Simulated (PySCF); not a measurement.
**NMR shielding calculation of C$_{2}$H$_{6}$BNO$_{2}$Si**

The run: NMR shielding calculation of C$_{2}$H$_{6}$BNO$_{2}$Si, SMILES N#CC[SiH2]B(O)O. Method and program: GIAO PBE0/pcSseg-1 NMR shielding, non-relativistic, gas phase (PySCF 2.14.0).

The geometry comes from this level: GFN2-xTB. Figures and captions count atoms from 1; the log counts them from 0 in places.

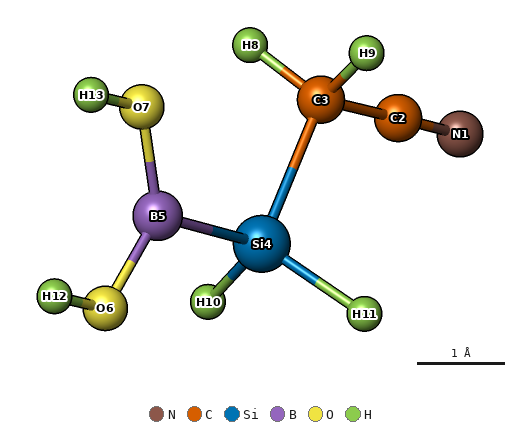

Figure 1. The structure as given in the input (ball-and-stick view, seen at a tilt; atoms are numbered from 1 in the order of the input).

## Key numbers

```tsv
quantity	value
outcome	converged
total energy	−598.934580 hartree
HOMO	−8.38 eV
LUMO	−0.50 eV
dipole moment	8.02 D
isotropic shielding, N	−26.7 ppm
isotropic shielding, C	63.3 to 191.8 ppm
isotropic shielding, Si	422.5 ppm
isotropic shielding, B	71.8 ppm
isotropic shielding, O	188.7 to 191.1 ppm
hardware	1 CPU thread, shared host
wall time	15 s
peak memory	0.8 GiB
```

## The input
```
{"job": {"xc": "PBE0", "basis": "pcSseg-1", "kind": "nmr", "pop": false}, "charge": 0, "multiplicity": 1}
N     -3.896975     0.157554    -0.382801
C     -2.828711    -0.213200    -0.201164
C     -1.494182    -0.657724     0.022149
Si    -0.223492     0.775225    -0.235317
B      1.610682     0.140013     0.113756
O      2.621623     1.015672    -0.082289
O      1.811032    -1.130145     0.536853
H     -1.279619    -1.478072    -0.664520
H     -1.419758    -1.045677     1.039247
H     -0.459342     1.270322    -1.603795
H     -0.677920     1.865423     0.647678
H      3.521720     0.723451     0.086661
H      2.710553    -1.422355     0.705815
```

The first line tells a small driver script what to run in PySCF; the rest is the geometry in Å.

Launch command:
```bash
OMP_NUM_THREADS=1 python <driver script> task.json out
```

## Output
```
coarse grid: 11840 points
cycle   1  E = -598.7164907441  dE =  8.948e-01  |g| = 9.159e-01  |ddm| = 3.308e+00
cycle   2  E = -598.4938643696  dE =  2.226e-01  |g| = 1.414e+00  |ddm| = 1.665e+00
cycle   3  E = -598.8611105304  dE = -3.672e-01  |g| = 2.722e-01  |ddm| = 1.107e+00
cycle   4  E = -598.8758025415  dE = -1.469e-02  |g| = 7.898e-02  |ddm| = 2.145e-01
cycle   5  E = -598.8770482594  dE = -1.246e-03  |g| = 1.465e-02  |ddm| = 6.442e-02
cycle   6  E = -598.8770947597  dE = -4.650e-05  |g| = 2.974e-03  |ddm| = 1.328e-02
cycle   7  E = -598.8770967925  dE = -2.033e-06  |g| = 8.306e-04  |ddm| = 3.062e-03
final grid: 111192 points
cycle   8  E = -598.9345682550  dE = -3.119e-05  |g| = 7.614e-03  |ddm| = 2.335e-02
cycle   9  E = -598.9345617502  dE =  6.505e-06  |g| = 9.804e-03  |ddm| = 1.050e-02
cycle  10  E = -598.9345797540  dE = -1.800e-05  |g| = 7.671e-04  |ddm| = 5.772e-03
cycle  11  E = -598.9345798623  dE = -1.084e-07  |g| = 2.511e-04  |ddm| = 7.431e-04
cycle  12  E = -598.9345798683  dE = -5.961e-09  |g| = 1.763e-04  |ddm| = 2.521e-04
cycle  13  E = -598.9345798748  dE = -6.481e-09  |g| = 3.433e-05  |ddm| = 1.291e-04
cycle  14  E = -598.9345798750  dE = -2.535e-10  |g| = 8.643e-06  |ddm| = 3.096e-05
```

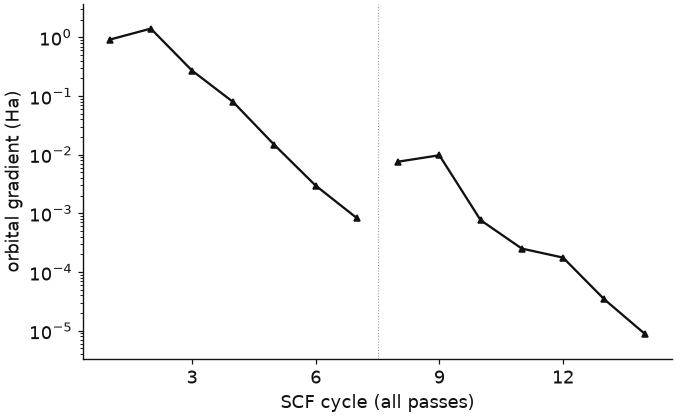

Figure 2. Convergence of the self-consistent field: orbital gradient against the SCF cycle. The dotted line marks the change from a coarse to the final integration grid. The first 7 cycles use a coarse grid, the final grid takes over at cycle 8, and the field converges after 14 cycles in all.

```
converged SCF energy = -598.9345798750

GIAO shielding tensors (ppm)
atom      isotropic    diamagn.    paramagn.     s11        s22        s33       span
  0 N      -26.680     339.254    -365.934   -200.797   -179.618    300.375    501.172
  1 C       63.321     257.450    -194.129    -56.244    -48.042    294.248    350.491
  2 C      191.800     253.447     -61.647    182.388    184.848    208.163     25.775
  3 Si     422.522     880.761    -458.239    386.991    400.208    480.369     93.378
  4 B       71.824     200.537    -128.712     56.665     63.003     95.805     39.140
  5 O      188.709     384.889    -196.181     79.911    233.044    253.171    173.260
  6 O      191.116     388.975    -197.859     86.414    235.069    251.864    165.451
  7 H       30.208      29.623       0.585     24.671     29.451     36.501     11.830
  8 H       30.178      29.695       0.483     24.560     29.488     36.487     11.927
  9 H       27.579      29.104      -1.525     23.975     26.578     32.183      8.208
 10 H       27.568      29.107      -1.539     24.014     26.560     32.130      8.116
 11 H       27.561      29.734      -2.173     22.370     23.006     37.307     14.937
 12 H       27.608      30.700      -3.092     22.477     22.840     37.507     15.030
```

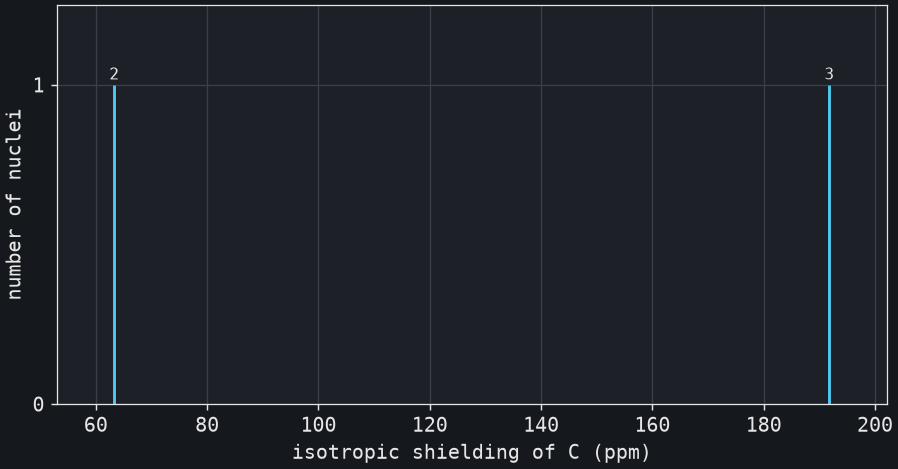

Figure 3. Isotropic shieldings of the carbon nuclei in this fixed geometry, labelled by atom number; shielding grows to the right, so chemical shift grows to the left. The least shielded is C2 (63.3 ppm), the most shielded C3 (191.8 ppm).

Hardware: one thread of Arm Neoverse V1. The machine was shared with other jobs.
